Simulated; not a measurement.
# TlCu3: one candidate structure, part 2 of 3

Where does TlCu3 go from the start given, A15 type (Pm-3n, No. 223)?

DFT PBE, scalar-relativistic, plane waves, PAW. Earlier steps stand in the parts before.

### Step 3. Coarse relaxation (candidate A)

The input, input.yaml:

```yaml
crystal:
  lattice:
    - [5.1894939189, 0.0, 0.0]
    - [0.0, 5.1894939189, 0.0]
    - [0.0, 0.0, 5.1894939189]
  atoms:
    - { symbol: Tl, position: [0.0, 0.0, 0.0] }
    - { symbol: Tl, position: [0.5, 0.5, 0.5] }
    - { symbol: Cu, position: [0.0, 0.5, 0.25] }
    - { symbol: Cu, position: [0.0, 0.5, 0.75] }
    - { symbol: Cu, position: [0.25, 0.0, 0.5] }
    - { symbol: Cu, position: [0.75, 0.0, 0.5] }
    - { symbol: Cu, position: [0.5, 0.75, 0.0] }
    - { symbol: Cu, position: [0.5, 0.25, 0.0] }
basis:
  ecutwfc: 420
kpoints:
  mp_grid: { grid: [4, 4, 4] }
hamiltonian:
  xc: pbe
scf:
  occupations: { method: gaussian, width: 0.1 }
  lower_state_search: "off"
output:
  forces: true
  stress: true
  eigenvalues: true
relax:
  adjacent_minimum: "off"
  f_tol: 0.04
  max_steps: 70
  cell: { stress_tol: 0.4 }
```

Run with:

```bash
dft run input.yaml --threads 1 --pin off --max-ram 2560MiB --backend cpu --events-out ev --progress --plain --runs-dir out
```

What it wrote:

```text
Warning: RAYON_NUM_THREADS=1 ignored (pool sized by the plan → 1); use --threads N
Engine: dft, aarch64-unknown-linux-gnu
[... 4 set-up lines as earlier in the session ...]
  parameter kappa = 0.804
  parameter beta = 0.06672455060314922
  exchange = pbe_x(kappa = kappa, mu = beta*pi^2/3)
  correlation = pbe_c(beta = beta)
Crystal: 8 atoms, lattice volume = 139.757 Å³
Basis set: ecut = 420 eV, 2777 PW (Γ), exchange–correlation on 72×72×72 points (8 copies of the dense FFT grid, shifted against one another)
Bands: 84, of which v1, the nominal top of the filled ones, is band 70 counted from 1 (69 counted from 0)
[... 2 set-up lines as earlier in the session ...]
k-points: 10 of 64
Non-local potential: Tl, projectors of the file, l = 0: 2, l = 1: 2, l = 2: 2, l = 3: 1
Non-local potential: Cu, projectors of the file, l = 0: 3, l = 1: 2, l = 2: 3, l = 3: 1
PAW form: soft (Blöchl's): semilocal exchange-correlation on the pseudo side does not see the compensation charge
PAW one-centre angular grid: Tl, 590 points (default); XC on 64 Gauss nodes
PAW one-centre angular grid: Cu, 590 points (default); XC on 64 Gauss nodes
Initial density: superposition of atomic densities (neutral atoms: chi_scale 0, normalization atom), corrected by the library's trained network
Initial wavefunctions: pseudopotential atomic-orbital guess
Functional: x = pbe(κ = 0.804, μ = 0.2195149727645171), c = pbe(β = 0.06672455060314922)
SCF iter   1: F=—  HF=-62636.607593 eV  |F-HF|=—  |Δ(HF+E_count)|=         —  Δρ=2.10e-3  dr2=3.24e-3  ethr=1.77e-3  ⟨swp⟩=5.7  Hψ=2912  notcnv=0  defer=5
preconditioner: auto → Resta (q_TF=auto, 2.729 Å⁻¹)  ε∞=10.9  [insulator: Δε(μ)=0.305 eV  Ē_g=9.574 eV  σ=0.100 eV  W_gap=0.69  n_scr=56 (ndim 8)  ℏωp=30.1 eV  f_vac=0.000  D(μ)=2.51/eV (n_scr^D=18)  ε∞_Penn≈10.9]
SCF iter   2: F=—  HF=-62636.607923 eV  |F-HF|=—  |Δ(HF+E_count)|=   3.30e-4  Δρ=8.43e-4  dr2=4.47e-4  ethr=2.32e-6  ⟨swp⟩=2.7  Hψ=1676  notcnv=0  defer=10
SCF iter   3: F=—  HF=-62636.607921 eV  |F-HF|=—  |Δ(HF+E_count)|=   1.76e-6  Δρ=4.02e-4  dr2=1.32e-4  ethr=3.19e-7  ⟨swp⟩=2.0  Hψ=1124  notcnv=0  defer=10
SCF iter   4: F=—  HF=-62636.607904 eV  |F-HF|=—  |Δ(HF+E_count)|=   1.71e-5  Δρ=1.15e-4  dr2=1.38e-5  ethr=9.46e-8  ⟨swp⟩=2.0  Hψ=1086  notcnv=0  defer=10
SCF iter   5: F=—  HF=-62636.607898 eV  |F-HF|=—  |Δ(HF+E_count)|=   6.56e-6  Δρ=2.82e-5  dr2=1.21e-6  ethr=9.88e-9  ⟨swp⟩=2.1  Hψ=1104  notcnv=0  defer=10
SCF iter   6: F=—  HF=-62636.607898 eV  |F-HF|=—  |Δ(HF+E_count)|=   4.90e-9  Δρ=8.21e-6  dr2=1.06e-7  ethr=8.66e-10  ⟨swp⟩=2.0  Hψ=1157  notcnv=0  defer=10
SCF iter   7: F=-62636.607898 eV  HF=-62636.607898 eV  |F-HF|=6.77e-9  |Δ(HF+E_count)|=   4.37e-8  Δρ=3.38e-6  dr2=1.50e-8  ethr=7.14e-11  ⟨swp⟩=7.7  Hψ=3255  notcnv=0
SCF 1 converged in 7 iterations: F = -62636.607898 eV  dr2 = 1.50e-8
relax step   1: F+E_penalty+E_count = -62636.60789784 eV  Δ(F+E_penalty+E_count) = +0.000e0 eV  max|allowed force component| = 6.035e-18 eV/Å  Δτ_max = 0.0000 Å  P = -8.622 GPa  Ω = 139.757 Å³  (7 SCF iters, dr2 threshold 1.00e-7 eV, accepted)
Crystal: 8 atoms, lattice volume = 120.298 Å³
Basis set: ecut = 420 eV, 2373 PW (Γ), exchange–correlation on 72×72×72 points (8 copies of the dense FFT grid, shifted against one another)
Initial density: handed on by an earlier stage of this run
Initial wavefunctions: those handed on with the density
iter 1 solved again at ethr=1.07e-3 eV; its pass at ethr=3.10e-3 eV (dr2=1.50e0 eV) is discarded
SCF iter   1: F=—  HF=-62637.391562 eV  |F-HF|=—  |Δ(HF+E_count)|=         —  Δρ=4.27e-2  dr2=1.51e0  ethr=1.07e-3  ⟨swp⟩=1.9  Hψ=3821  notcnv=0
preconditioner: auto → Kerker (q_TF=auto, 2.798 Å⁻¹)  [metal: Δε(μ)=0.040 eV  Ē_g=10.360 eV  σ=0.100 eV  W_gap=0.22  n_scr=32 (ndim 8)  ℏωp=32.5 eV  f_vac=0.000  D(μ)=3.46/eV (n_scr^D=26)]
SCF iter   2: F=—  HF=-62637.152375 eV  |F-HF|=—  |Δ(HF+E_count)|=   2.39e-1  Δρ=9.47e-3  dr2=1.09e-1  ethr=1.07e-3  ⟨swp⟩=2.0  Hψ=1272  notcnv=0
preconditioner: auto → Resta (q_TF=auto, 2.798 Å⁻¹)  ε∞=10.6  [insulator: Δε(μ)=0.113 eV  Ē_g=10.504 eV  σ=0.100 eV  W_gap=0.55  n_scr=32 (ndim 8)  ℏωp=32.5 eV  f_vac=0.000  D(μ)=2.93/eV (n_scr^D=18)  ε∞_Penn≈10.6]
SCF iter   3: F=—  HF=-62637.114998 eV  |F-HF|=—  |Δ(HF+E_count)|=   3.74e-2  Δρ=6.11e-3  dr2=4.47e-2  ethr=7.78e-5  ⟨swp⟩=2.8  Hψ=1328  notcnv=0
SCF iter   4: F=—  HF=-62637.107949 eV  |F-HF|=—  |Δ(HF+E_count)|=   7.05e-3  Δρ=1.27e-3  dr2=1.12e-3  ethr=3.19e-5  ⟨swp⟩=2.0  Hψ=1043  notcnv=0
SCF iter   5: F=—  HF=-62637.109554 eV  |F-HF|=—  |Δ(HF+E_count)|=   1.60e-3  Δρ=2.27e-4  dr2=3.13e-5  ethr=8.00e-7  ⟨swp⟩=2.0  Hψ=1467  notcnv=0
SCF iter   6: F=—  HF=-62637.109684 eV  |F-HF|=—  |Δ(HF+E_count)|=   1.31e-4  Δρ=6.07e-5  dr2=3.41e-6  ethr=2.23e-8  ⟨swp⟩=2.0  Hψ=1401  notcnv=0
SCF iter   7: F=-62637.109685 eV  HF=-62637.109685 eV  |F-HF|=2.18e-11  |Δ(HF+E_count)|=   2.76e-7  Δρ=6.69e-6  dr2=4.87e-8  ethr=5.71e-10  ⟨swp⟩=7.9  Hψ=3460  notcnv=0
SCF 2 converged in 7 iterations: F = -62637.109685 eV  dr2 = 4.87e-8
relax step   2: F+E_penalty+E_count = -62637.10968460 eV  Δ(F+E_penalty+E_count) = -5.018e-1 eV  max|allowed force component| = 2.524e-17 eV/Å  Δτ_max = 0.0000 Å  P = +2.405 GPa  Ω = 120.298 Å³  energy of the carried Pulay correction = +1.012e-2 eV  (7 SCF iters, dr2 threshold 8.00e-7 eV, accepted)
Crystal: 8 atoms, lattice volume = 124.064 Å³
Basis set: ecut = 420 eV, 2469 PW (Γ), exchange–correlation on 72×72×72 points (8 copies of the dense FFT grid, shifted against one another)
iter 1 solved again at ethr=4.98e-5 eV; its pass at ethr=3.10e-3 eV (dr2=6.97e-2 eV) is discarded
SCF iter   1: F=—  HF=-62637.140221 eV  |F-HF|=—  |Δ(HF+E_count)|=         —  Δρ=8.98e-3  dr2=6.99e-2  ethr=4.98e-5  ⟨swp⟩=1.9  Hψ=3239  notcnv=0
preconditioner: auto → Resta (q_TF=auto, 2.784 Å⁻¹)  ε∞=10.5  [insulator: Δε(μ)=0.194 eV  Ē_g=10.396 eV  σ=0.100 eV  W_gap=0.67  n_scr=32 (ndim 8)  ℏωp=32.0 eV  f_vac=0.000  D(μ)=2.58/eV (n_scr^D=18)  ε∞_Penn≈10.5]
SCF iter   2: F=—  HF=-62637.128316 eV  |F-HF|=—  |Δ(HF+E_count)|=   1.19e-2  Δρ=1.57e-3  dr2=3.24e-3  ethr=4.98e-5  ⟨swp⟩=2.0  Hψ=1149  notcnv=0
SCF iter   3: F=—  HF=-62637.126742 eV  |F-HF|=—  |Δ(HF+E_count)|=   1.57e-3  Δρ=1.24e-3  dr2=1.96e-3  ethr=2.31e-6  ⟨swp⟩=2.0  Hψ=1145  notcnv=0
SCF iter   4: F=—  HF=-62637.126416 eV  |F-HF|=—  |Δ(HF+E_count)|=   3.25e-4  Δρ=3.03e-4  dr2=5.14e-5  ethr=1.40e-6  ⟨swp⟩=2.0  Hψ=1114  notcnv=0
SCF iter   5: F=—  HF=-62637.126549 eV  |F-HF|=—  |Δ(HF+E_count)|=   1.33e-4  Δρ=5.22e-5  dr2=3.07e-6  ethr=3.67e-8  ⟨swp⟩=2.0  Hψ=1543  notcnv=0
SCF iter   6: F=-62637.126550 eV  HF=-62637.126550 eV  |F-HF|=3.13e-10  |Δ(HF+E_count)|=   6.56e-7  Δρ=9.15e-6  dr2=8.65e-8  ethr=5.71e-10  ⟨swp⟩=4.8  Hψ=2928  notcnv=0
SCF 3 converged in 6 iterations: F = -62637.126550 eV  dr2 = 8.65e-8
relax step   3: F+E_penalty+E_count = -62637.12654988 eV  Δ(F+E_penalty+E_count) = -1.687e-2 eV  max|allowed force component| = 1.944e-17 eV/Å  Δτ_max = 0.0000 Å  P = -0.693 GPa  Ω = 124.064 Å³  energy of the carried Pulay correction = +8.048e-3 eV  (6 SCF iters, dr2 threshold 8.00e-7 eV, accepted)
Crystal: 8 atoms, lattice volume = 123.201 Å³
iter 1 solved again at ethr=2.50e-6 eV; its pass at ethr=3.10e-3 eV (dr2=3.50e-3 eV) is discarded
SCF iter   1: F=—  HF=-62637.129601 eV  |F-HF|=—  |Δ(HF+E_count)|=         —  Δρ=2.02e-3  dr2=3.50e-3  ethr=2.50e-6  ⟨swp⟩=2.4  Hψ=3077  notcnv=0
preconditioner: auto → Resta (q_TF=auto, 2.787 Å⁻¹)  ε∞=10.5  [insulator: Δε(μ)=0.160 eV  Ē_g=10.386 eV  σ=0.100 eV  W_gap=0.65  n_scr=32 (ndim 8)  ℏωp=32.1 eV  f_vac=0.000  D(μ)=2.67/eV (n_scr^D=18)  ε∞_Penn≈10.5]
SCF iter   2: F=—  HF=-62637.129018 eV  |F-HF|=—  |Δ(HF+E_count)|=   5.83e-4  Δρ=3.58e-4  dr2=1.67e-4  ethr=2.50e-6  ⟨swp⟩=2.0  Hψ=1112  notcnv=0
SCF iter   3: F=—  HF=-62637.129007 eV  |F-HF|=—  |Δ(HF+E_count)|=   1.07e-5  Δρ=2.76e-4  dr2=9.56e-5  ethr=1.19e-7  ⟨swp⟩=2.0  Hψ=1149  notcnv=0
SCF iter   4: F=—  HF=-62637.128992 eV  |F-HF|=—  |Δ(HF+E_count)|=   1.53e-5  Δρ=6.54e-5  dr2=2.44e-6  ethr=6.83e-8  ⟨swp⟩=2.0  Hψ=1108  notcnv=0
iter 5 did not close the SCF: its close was put off for the readings that it lacked (scf_convergence_deferred on its scf_iter line)
SCF iter   5: F=-62637.128996 eV  HF=-62637.128996 eV  |F-HF|=3.20e-8  |Δ(HF+E_count)|=   3.85e-6  Δρ=1.07e-5  dr2=1.26e-7  ethr=1.74e-9  ⟨swp⟩=2.0  Hψ=1543  notcnv=0
SCF iter   6: F=-62637.128996 eV  HF=-62637.128996 eV  |F-HF|=3.86e-10  |Δ(HF+E_count)|=   3.77e-8  Δρ=2.00e-6  dr2=3.91e-9  ethr=8.98e-11  ⟨swp⟩=2.0  Hψ=2126  notcnv=0
SCF 4 converged in 6 iterations: F = -62637.128996 eV  dr2 = 3.91e-9
relax step   4: F+E_penalty+E_count = -62637.12899582 eV  Δ(F+E_penalty+E_count) = -2.446e-3 eV  max|allowed force component| = 2.559e-17 eV/Å  Δτ_max = 0.0000 Å  P = -0.035 GPa  Ω = 123.201 Å³  energy of the carried Pulay correction = +8.519e-3 eV  (6 SCF iters, dr2 threshold 8.00e-7 eV, accepted)
Initial wavefunctions: pseudopotential atomic-orbital guess (no wavefunctions were taken with the density)
iter 1 solved again at ethr=1.88e-8 eV; its pass at ethr=3.10e-3 eV (dr2=2.64e-5 eV) is discarded
SCF iter   1: F=—  HF=-62637.118415 eV  |F-HF|=—  |Δ(HF+E_count)|=         —  Δρ=2.91e-4  dr2=1.86e-5  ethr=1.88e-8  ⟨swp⟩=3.1  Hψ=4986  notcnv=0
preconditioner: auto → Resta (q_TF=auto, 2.787 Å⁻¹)  ε∞=10.5  [insulator: Δε(μ)=0.165 eV  Ē_g=10.397 eV  σ=0.100 eV  W_gap=0.65  n_scr=32 (ndim 8)  ℏωp=32.1 eV  f_vac=0.000  D(μ)=2.66/eV (n_scr^D=18)  ε∞_Penn≈10.5]
SCF iter   2: F=—  HF=-62637.118412 eV  |F-HF|=—  |Δ(HF+E_count)|=   3.00e-6  Δρ=2.77e-4  dr2=5.13e-5  ethr=1.33e-8  ⟨swp⟩=2.0  Hψ=1543  notcnv=0
SCF iter   3: F=—  HF=-62637.118478 eV  |F-HF|=—  |Δ(HF+E_count)|=   6.61e-5  Δρ=6.45e-5  dr2=1.43e-6  ethr=1.33e-8  ⟨swp⟩=2.0  Hψ=1179  notcnv=0
SCF iter   4: F=—  HF=-62637.118488 eV  |F-HF|=—  |Δ(HF+E_count)|=   1.01e-5  Δρ=7.58e-6  dr2=1.91e-8  ethr=1.02e-9  ⟨swp⟩=2.0  Hψ=1543  notcnv=0
SCF iter   5: F=—  HF=-62637.118488 eV  |F-HF|=—  |Δ(HF+E_count)|=   2.17e-7  Δρ=2.68e-6  dr2=4.61e-9  ethr=1.36e-11  ⟨swp⟩=2.0  Hψ=1544  notcnv=0
SCF iter   6: F=-62637.118488 eV  HF=-62637.118488 eV  |F-HF|=2.55e-10  |Δ(HF+E_count)|=   6.25e-9  Δρ=6.85e-7  dr2=4.48e-10  ethr=3.29e-12  ⟨swp⟩=3.8  Hψ=2429  notcnv=0
SCF 5 converged in 6 iterations: F = -62637.118488 eV  dr2 = 4.48e-10
relax step   5: F+E_penalty+E_count = -62637.11848827 eV  Δ(F+E_penalty+E_count) = +1.051e-2 eV  max|allowed force component| = 2.161e-17 eV/Å  Δτ_max = 0.0000 Å  P = -0.005 GPa  Ω = 123.201 Å³  stress off target by 4.83e-3 GPa  SCF on the basis re-selected at this cell (its energy is not comparable with the rows above)  (6 SCF iters)
basis re-selected at this cell: Δ(F+E_penalty+E_count) = +1.051e-2 eV, ΔP = +0.030 GPa vs the last step (what re-selecting the basis moved, of the pressure what is left beyond the Pulay correction that the steps carried, after the strain that the cell walked since its last selection, with what the two solves' SCF thresholds leave and, on support functions, any second-order correction that the steps lacked; it is no measure of the basis error at this ecutwfc). This SCF's stress stands 4.83e-3 GPa from its target on what of the cell is left free (relax.cell.stress_tol is 4.00e-1 GPa) and its largest allowed force component is 2.16e-17 eV/Å (relax.f_tol is 4.00e-2 eV/Å): within both
SCF converged after 6 iterations
Free energy (F): -62637.118488 eV
Harris-Foulkes:  -62637.118488 eV  (|F-HF|=2.55e-10)
Internal energy: -62637.105201 eV  (E = F + TS)
E sigma→0 (E₀):  -62637.111845 eV
Entropy (-TS):   -0.013287 eV (-1.661 meV/atom)
Fermi energy:    14.382425 eV
--- Per-component energies (eV) ---
  E_band       = -2273.759721
  E_kinetic    = 2472.250853
  E_local      = -28776.535086  (includes V_loc(G=0)·N_el)
  E_nonlocal   = 3001.618875
  E_hartree    = 12657.984715
  E_xc         = -991.515638
  E_vxc        = -969.003386  (∫ρ·V_xc dr)
  E_paw        = -30339.880925  (= ΣΔE_a)
  E_vpaw       = -3318.058361  (= ΣTr[D̂ρ^β])
  E_aug_tail   = 0.001777  (compensation charges beyond the density's cutoff)
  E_ewald      = -20661.029772
  E_smearing   = -0.013287  (= −TS)
  E_closure    = -0.000000  (closes the sum)
  Σ components = -62637.118488   (vs F -62637.118488, Δ=0.00e0)
--- Forces (eV/Å), atoms counted from 1 ---
  atom   1  Tl     0.00000000    -0.00000000     0.00000000
  atom   2  Tl    -0.00000000    -0.00000000     0.00000000
  atom   3  Cu     0.00000000    -0.00000000    -0.00000000
  atom   4  Cu    -0.00000000     0.00000000     0.00000000
  atom   5  Cu     0.00000000     0.00000000    -0.00000000
  atom   6  Cu    -0.00000000    -0.00000000     0.00000000
  atom   7  Cu     0.00000000     0.00000000    -0.00000000
  atom   8  Cu    -0.00000000    -0.00000000     0.00000000
  max |Σ_I F_I| component: 1.27e-17 eV/Å
--- Stress (GPa, compression-positive) ---
       -0.004827       0.000000      -0.000000
        0.000000      -0.004827       0.000000
       -0.000000       0.000000      -0.004827
  P = ⅓ Tr σ = -0.0048 GPa (-0.048 kbar)
--- Band table (eV; the first three rows and the last of 10) ---
  k-point 0: bands = ["-97.8946", "-97.8938", "-97.8938", "-97.8873", "-97.8873", "-97.8873", "-55.3381", "-55.3381", "-55.3348", "-55.2698", "-55.2698", "-55.2698", "-55.2624", "-55.2624", "-55.2624", "-55.2602", "-55.2602", "-55.2602", "-55.2598", "-55.2598", "-55.2598", "-55.2580", "-55.2580", "-55.2580", "2.8374", "2.8374", "2.9479", "2.9479", "2.9479", "2.9734", "2.9734", "3.0958", "3.0958", "3.0958", "4.3953", "7.6783", "10.6129", "10.6129", "10.6697", "10.6697", "10.6697", "10.8962", "11.0074", "11.0074", "11.0074", "11.2287", "11.2287", "11.2287", "11.4139", "11.7604", "11.7604", "11.7850", "11.7850", "11.7850", "12.2053", "12.2053", "12.2053", "12.4257", "12.4257", "12.5536", "12.5536", "12.5536", "12.5610", "12.5610", "12.5610", "13.4628", "13.6149", "13.6149", "13.6149", "14.2273", "14.2273", "17.4140", "18.3381", "18.3381", "18.3381", "18.9783", "18.9783", "20.1532", "20.1532", "20.1532", "20.4697", "20.4697", "20.4697", "23.3400"]
  k-point 1: bands = ["-97.8943", "-97.8938", "-97.8929", "-97.8882", "-97.8873", "-97.8873", "-55.3378", "-55.3364", "-55.3256", "-55.2715", "-55.2694", "-55.2694", "-55.2686", "-55.2630", "-55.2627", "-55.2627", "-55.2600", "-55.2600", "-55.2599", "-55.2596", "-55.2596", "-55.2584", "-55.2584", "-55.2583", "2.8622", "2.8710", "2.9561", "2.9561", "2.9587", "2.9685", "2.9712", "3.0612", "3.0612", "3.0731", "4.7875", "7.2133", "9.9260", "10.4070", "10.7416", "10.7416", "11.0050", "11.0327", "11.0327", "11.0479", "11.0922", "11.1279", "11.3124", "11.3124", "11.4892", "11.7632", "11.7853", "11.8066", "11.8534", "11.8534", "12.2096", "12.2237", "12.2237", "12.3540", "12.3717", "12.5329", "12.5329", "12.5769", "12.5769", "12.5853", "12.5886", "12.5963", "13.6351", "13.7384", "13.7384", "14.1619", "15.7432", "16.4461", "16.8434", "16.8434", "17.4493", "18.6539", "19.9973", "19.9973", "20.8143", "21.6321", "21.9619", "22.9416", "22.9470", "22.9470"]
  k-point 2: bands = ["-97.8940", "-97.8940", "-97.8906", "-97.8906", "-97.8872", "-97.8872", "-55.3371", "-55.3371", "-55.2986", "-55.2986", "-55.2690", "-55.2690", "-55.2658", "-55.2658", "-55.2627", "-55.2627", "-55.2600", "-55.2600", "-55.2599", "-55.2599", "-55.2591", "-55.2591", "-55.2584", "-55.2584", "2.9120", "2.9120", "2.9389", "2.9389", "2.9798", "2.9798", "3.0114", "3.0114", "3.0197", "3.0197", "5.8950", "5.8950", "9.9315", "9.9315", "10.7830", "10.7830", "11.0346", "11.0346", "11.0956", "11.0956", "11.5863", "11.5863", "11.6293", "11.6293", "11.6380", "11.6380", "11.6529", "11.6529", "11.6592", "11.6592", "12.0919", "12.0919", "12.2428", "12.2428", "12.3132", "12.3132", "12.5046", "12.5046", "12.6112", "12.6112", "12.7293", "12.7293", "13.7304", "13.7304", "13.9960", "13.9960", "15.6329", "15.6329", "15.6366", "15.6366", "19.7683", "19.7683", "21.0373", "21.0373", "21.0564", "21.0564", "21.1691", "21.1691", "21.8280", "21.8280"]
  k-point 9: bands = ["-97.8906", "-97.8906", "-97.8906", "-97.8906", "-97.8906", "-97.8906", "-55.2988", "-55.2988", "-55.2988", "-55.2988", "-55.2988", "-55.2988", "-55.2670", "-55.2670", "-55.2623", "-55.2623", "-55.2623", "-55.2623", "-55.2623", "-55.2623", "-55.2604", "-55.2604", "-55.2604", "-55.2604", "2.9590", "2.9590", "2.9590", "2.9590", "2.9590", "2.9590", "2.9765", "2.9765", "2.9765", "2.9765", "7.1738", "7.1738", "10.1270", "10.1270", "10.1270", "10.1270", "10.1270", "10.1270", "11.4632", "11.4632", "11.4632", "11.4632", "11.4632", "11.4632", "11.7592", "11.7592", "11.7592", "11.7592", "11.7592", "11.7592", "11.9648", "11.9648", "11.9648", "11.9648", "12.2896", "12.2896", "12.2896", "12.2896", "12.2896", "12.2896", "12.8049", "12.8049", "12.8073", "12.8073", "12.8073", "12.8073", "12.8073", "12.8073", "22.7797", "22.7797", "23.4685", "23.4685", "23.4685", "23.4685", "23.4685", "23.4685", "24.0083", "24.0083", "24.0083", "24.0083"]
--- Relaxed structure (4 steps of the walk, 4 accepted, 1 SCFs on fresh bases) ---
  F+E_penalty+E_count = -62637.11848827 eV   max|allowed force component| = 2.161e-17 eV/Å   (the final SCF, on the basis selected at the relaxed cell)
  cell:  # Å, volume = 123.2007 Å³
    - [4.975893060452852, 1.6049416203226963e-33, -1.3481509610710651e-33]
    - [2.704326630243744e-33, 4.975893060452852, 4.81482486096809e-35]
    - [-1.3481509610710651e-33, 4.81482486096809e-35, 4.975893060452852]
  atoms:
    - { symbol: Tl, position: [6.651787421495649e-34, 1.6904985393029156e-34, 1.5970765099103265e-34] }
    - { symbol: Tl, position: [0.5, 0.5, 0.5] }
    - { symbol: Cu, position: [-5.29995034540665e-34, 0.5, 0.25] }
    - { symbol: Cu, position: [-3.72268628236662e-34, 0.5, 0.75] }
    - { symbol: Cu, position: [0.25, 8.22957246732305e-34, 0.5] }
    - { symbol: Cu, position: [0.75, 6.327577567774775e-34, 0.5] }
    - { symbol: Cu, position: [0.5, 0.75, -1.154920683414732e-35] }
    - { symbol: Cu, position: [0.5, 0.25, 1.8599538537503313e-34] }
```

Run time: 66 s. Hardware: 1 thread of Arm Neoverse N1, shared host; peak memory 0.44 GiB.

Step by step:

```csv
step,E - E(step 1) (eV/cell),largest force component (eV/Å),pressure (GPa),volume (Å³)
1,0.0000,0.0000,-8.62,139.76
2,-0.5018,0.0000,2.40,120.30
3,-0.5187,0.0000,-0.69,124.06
4,-0.5211,0.0000,-0.04,123.20
5,-0.5106,0.0000,0.00,123.20
```

Step 1 is the start. Step 5 repeats the geometry before it on a plane-wave basis chosen anew for that cell, so its energy need not be comparable with the rows above.

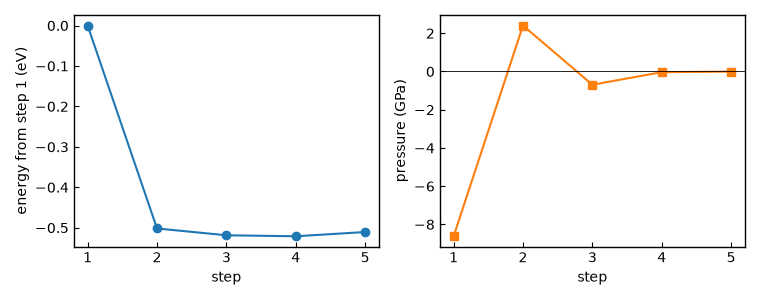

Energy and pressure along the relaxation.

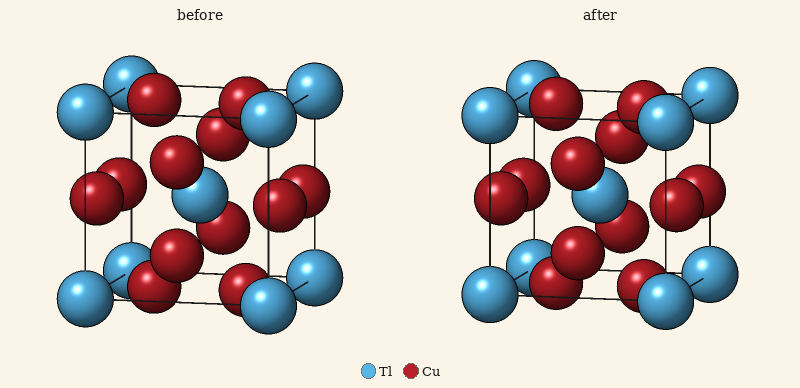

The structure before (left) and after (right) the relaxation, drawn at the same scale.

|  | before | after | change |
| --- | --- | --- | --- |
| a (Å) | 5.189 | 4.976 | -4.1 % |
| b (Å) | 5.189 | 4.976 | -4.1 % |
| c (Å) | 5.189 | 4.976 | -4.1 % |
| volume (Å³/atom) | 17.47 | 15.40 | -11.8 % |
| shortest distance (Å) | 2.595 | 2.488 | -4.1 % |
| space group (0.01 Å) | Pm-3n | Pm-3n | same |

The run keeps the 48 symmetry operations of the start, so it could not have lowered the symmetry.

(Part 2 of 3 ends here.)
